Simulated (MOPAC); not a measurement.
# CH2NSeSi− (SMILES N#C[SiH2][Se-]) at 4 levels

Wanted: a comparison of 4 runs (AM1, PM3, PM6, PM7) of CH2NSeSi−. 

Program for the calculation: MOPAC 23.2.5.

4 further runs of the same task are left out: 2 that didn't finish, 2 set aside as unsound or not needed.

## Step 1: The structure to begin with

CH2NSeSi− has 6 atoms, charge -1, and is taken as a singlet. SMILES: `N#C[SiH2][Se-]`. The shape comes from GFN2-xTB, which is rough for such elements, and wasn't checked as a minimum.

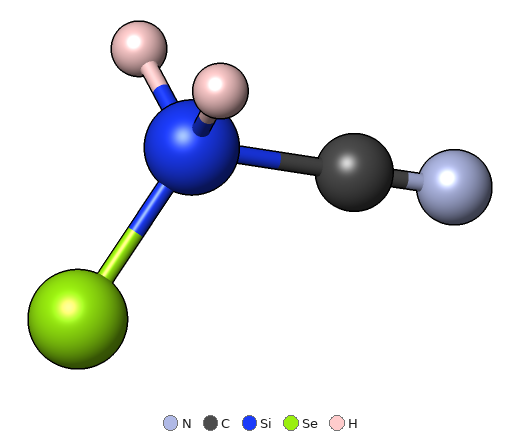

The structure, seen from a chosen angle (nitrogen light blue, carbon dark grey, silicon blue, selenium green, hydrogen pink).

## Step 2: Energy and gradient at AM1 (run 1)

Contents of mol.mop:

```
AM1 1SCF BONDS GRADIENTS DISP CHARGE=-1 SINGLET THREADS=1 AUX(PRECISION=6)
CH2NSeSi charge -1

N 0.694950 1 -2.179840 1 0.896830 1
C 0.396120 1 -1.152540 1 0.481650 1
Si -0.088660 1 0.531810 1 -0.179830 1
Se -2.041140 1 0.575030 1 -1.130890 1
H 1.023480 1 0.849410 1 -1.084640 1
H 0.015260 1 1.376130 1 1.016880 1
```

Launch:

```
$ mopac mol.mop
```

mol.out:

```text
MOPAC v23.2.5
AM1 CALCULATION RESULTS
[...]
           Empirical Formula: C H2 N Si Se  =     6 atoms
      MOLECULAR POINT GROUP   :   Cs
[...]
     SCF FIELD WAS ACHIEVED
[...]
                              SUM =        -32.00452 KCAL/MOL = FINAL HEAT OF FORMATION
          TOTAL ENERGY            =       -593.81588 EV
          ELECTRONIC ENERGY       =      -1485.55605 EV
          CORE-CORE REPULSION     =        891.74017 EV
          COSMO AREA              =        126.59 SQUARE ANGSTROMS
          COSMO VOLUME            =        116.12 CUBIC ANGSTROMS
          GRADIENT NORM           =        134.08536          =       54.74012 PER ATOM
          IONIZATION POTENTIAL    =          4.088200 EV
          HOMO LUMO ENERGIES (EV) =         -4.088  2.819
          NO. OF FILLED LEVELS    =         11
          MOLECULAR WEIGHT        =        135.0790         POINT GROUP:  Cs
[...]
                             CARTESIAN COORDINATES
   1    N        0.694950000    -2.179840000     0.896830000
   2    C        0.396120000    -1.152540000     0.481650000
   3   Si       -0.088660000     0.531810000    -0.179830000
   4   Se       -2.041140000     0.575030000    -1.130890000
   5    H        1.023480000     0.849410000    -1.084640000
   6    H        0.015260000     1.376130000     1.016880000
           Empirical Formula: C H2 N Si Se  =     6 atoms
      MOLECULAR POINT GROUP   :   Cs
[...]
              NET ATOMIC CHARGES AND DIPOLE CONTRIBUTIONS
  ATOM NO.   TYPE          CHARGE      No. of ELECS.   s-Pop       p-Pop
    1          N          -0.123965        5.1240     1.80766     3.31630
    2          C          -0.366431        4.3664     1.41948     2.94695
    3         Si           1.011458        2.9885     0.81326     2.17528
    4         Se          -1.093689        7.0937     1.99267     5.10102
    5          H          -0.213568        1.2136     1.21357
    6          H          -0.213806        1.2138     1.21381
 DIPOLE           X         Y         Z       TOTAL
 POINT-CHG.     2.848     1.252     1.049     3.284
 HYBRID         0.336    -0.322     0.240     0.524
 SUM            3.185     0.930     1.289     3.559
[...]
 * JOB ENDED NORMALLY *
[...]
```

It took 0.04 s on 1 thread of Arm Neoverse N1, shared host.

## Step 3: Energy and gradient at PM3 (run 2)

Contents of run.mop:

```
DISP GRADIENTS 1SCF CHARGE=-1 SINGLET BONDS PM3 AUX(PRECISION=9) THREADS=1
job CH2NSeSi
N#C[SiH2][Se-]
N 0.694950 1 -2.179840 1 0.896830 1
C 0.396120 1 -1.152540 1 0.481650 1
Si -0.088660 1 0.531810 1 -0.179830 1
Se -2.041140 1 0.575030 1 -1.130890 1
H 1.023480 1 0.849410 1 -1.084640 1
H 0.015260 1 1.376130 1 1.016880 1
```

Launch:

```
$ mopac run.mop
```

run.out:

```text
MOPAC v23.2.5
PM3 CALCULATION RESULTS
[...]
           Empirical Formula: C H2 N Si Se  =     6 atoms
      MOLECULAR POINT GROUP   :   Cs
[...]
     SCF FIELD WAS ACHIEVED
[...]
                              SUM =        -17.34801 KCAL/MOL = FINAL HEAT OF FORMATION
          TOTAL ENERGY            =       -580.18990 EV
          ELECTRONIC ENERGY       =      -1409.50612 EV
          CORE-CORE REPULSION     =        829.31622 EV
          COSMO AREA              =        126.59 SQUARE ANGSTROMS
          COSMO VOLUME            =        116.12 CUBIC ANGSTROMS
          GRADIENT NORM           =         99.99361          =       40.82222 PER ATOM
          IONIZATION POTENTIAL    =          3.607502 EV
          HOMO LUMO ENERGIES (EV) =         -3.608  2.733
          NO. OF FILLED LEVELS    =         11
          MOLECULAR WEIGHT        =        135.0790         POINT GROUP:  Cs
[...]
                             CARTESIAN COORDINATES
   1    N        0.694950000    -2.179840000     0.896830000
   2    C        0.396120000    -1.152540000     0.481650000
   3   Si       -0.088660000     0.531810000    -0.179830000
   4   Se       -2.041140000     0.575030000    -1.130890000
   5    H        1.023480000     0.849410000    -1.084640000
   6    H        0.015260000     1.376130000     1.016880000
           Empirical Formula: C H2 N Si Se  =     6 atoms
      MOLECULAR POINT GROUP   :   Cs
[...]
              NET ATOMIC CHARGES AND DIPOLE CONTRIBUTIONS
  ATOM NO.   TYPE          CHARGE      No. of ELECS.   s-Pop       p-Pop
    1          N          -0.217446        5.2174     1.75316     3.46429
    2          C          -0.241964        4.2420     1.40434     2.83763
    3         Si           0.357682        3.6423     0.96857     2.67375
    4         Se          -0.691283        6.6913     1.94122     4.75006
    5          H          -0.103385        1.1034     1.10338
    6          H          -0.103605        1.1036     1.10360
 DIPOLE           X         Y         Z       TOTAL
 POINT-CHG.    -0.344     2.161    -0.723     2.305
 HYBRID         1.545    -0.193     0.787     1.744
 SUM            1.201     1.968     0.064     2.307
[...]
 * JOB ENDED NORMALLY *
[...]
```

It took 0.04 s on 1 thread of Arm Neoverse N1, shared host.

Run 3 isn't shown in full; the table further down has it.

## Step 4: Energy and gradient at PM7 (run 4)

Contents of input.mop:

```
PM7 CHARGE=-1 GRADIENTS DISP 1SCF BONDS AUX(PRECISION=6) T=10M THREADS=1
CH2NSeSi

N      0.694950 +1    -2.179840 +1     0.896830 +1
C      0.396120 +1    -1.152540 +1     0.481650 +1
Si    -0.088660 +1     0.531810 +1    -0.179830 +1
Se    -2.041140 +1     0.575030 +1    -1.130890 +1
H      1.023480 +1     0.849410 +1    -1.084640 +1
H      0.015260 +1     1.376130 +1     1.016880 +1
```

Launch:

```
$ mopac input.mop
```

input.out:

```text
MOPAC v23.2.5
PM7 CALCULATION RESULTS
[...]
           Empirical Formula: C H2 N Si Se  =     6 atoms
      MOLECULAR POINT GROUP   :   Cs
[...]
     SCF FIELD WAS ACHIEVED
[...]
                              SUM =        -79.01472 KCAL/MOL = FINAL HEAT OF FORMATION
          TOTAL ENERGY            =       -600.59512 EV
          ELECTRONIC ENERGY       =      -1465.04548 EV
          CORE-CORE REPULSION     =        864.45036 EV
          COSMO AREA              =        126.59 SQUARE ANGSTROMS
          COSMO VOLUME            =        116.12 CUBIC ANGSTROMS
          GRADIENT NORM           =         80.78869          =       32.98184 PER ATOM
          IONIZATION POTENTIAL    =          3.848512 EV
          HOMO LUMO ENERGIES (EV) =         -3.849  3.655
          NO. OF FILLED LEVELS    =         11
          MOLECULAR WEIGHT        =        135.0790         POINT GROUP:  Cs
[...]
                             CARTESIAN COORDINATES
   1    N        0.694950000    -2.179840000     0.896830000
   2    C        0.396120000    -1.152540000     0.481650000
   3   Si       -0.088660000     0.531810000    -0.179830000
   4   Se       -2.041140000     0.575030000    -1.130890000
   5    H        1.023480000     0.849410000    -1.084640000
   6    H        0.015260000     1.376130000     1.016880000
           Empirical Formula: C H2 N Si Se  =     6 atoms
      MOLECULAR POINT GROUP   :   Cs
[...]
              NET ATOMIC CHARGES AND DIPOLE CONTRIBUTIONS
  ATOM NO.   TYPE          CHARGE      No. of ELECS.   s-Pop       p-Pop       d-Pop
    1          N          -0.363134        5.3631     1.82211     3.54102
    2          C           0.015068        3.9849     1.23060     2.75434
    3         Si           0.001922        3.9981     0.87476     2.96639     0.15693
    4         Se          -0.728126        6.7281     1.96389     4.76423
    5          H           0.037178        0.9628     0.96282
    6          H           0.037091        0.9629     0.96291
 DIPOLE           X         Y         Z       TOTAL
 POINT-CHG.     0.873     2.757    -0.293     2.907
 HYBRID         0.178    -0.607     0.238     0.676
 SUM            1.051     2.150    -0.055     2.394
[...]
 * JOB ENDED NORMALLY *
[...]
```

Wall time 0.04 s (1 thread of Arm Neoverse N1, shared host).

## Step 5: The series

```tsv
run	level	heat of formation (kcal/mol)	HOMO energy (eV)	LUMO energy (eV)	HOMO–LUMO gap (eV)	wall time
1	AM1	-32.00	-4.09	2.82	6.91	0.04 s
2	PM3	-17.35	-3.61	2.73	6.34	0.04 s
3	PM6	-47.40	-4.36	3.38	7.74	0.04 s
4	PM7	-79.01	-3.85	3.65	7.50	0.04 s
```

## Step 6: Results

| quantity | value |
| --- | --- |
| run 4: total energy | -22.07146 Eh |
| run 4: HOMO energy | -3.85 eV |
| run 4: LUMO energy | 3.65 eV |
| run 4: HOMO–LUMO gap | 7.50 eV |
| run 4: dispersion energy | -0.33 kJ/mol |
| run 4: heat of formation at this unrelaxed shape | -79.0 kcal/mol |
| run 4: largest force on an atom | 2.805 eV/Å |

In words: The HOMO–LUMO gap runs from 6.34 eV (PM3) to 7.74 eV (PM6). The empty levels of an anion lie above zero and hang on the basis. Force-field and semi-empirical energies have zeros of their own, so their totals don't compare. All runs together took 0.16 s, the longest 0.04 s.
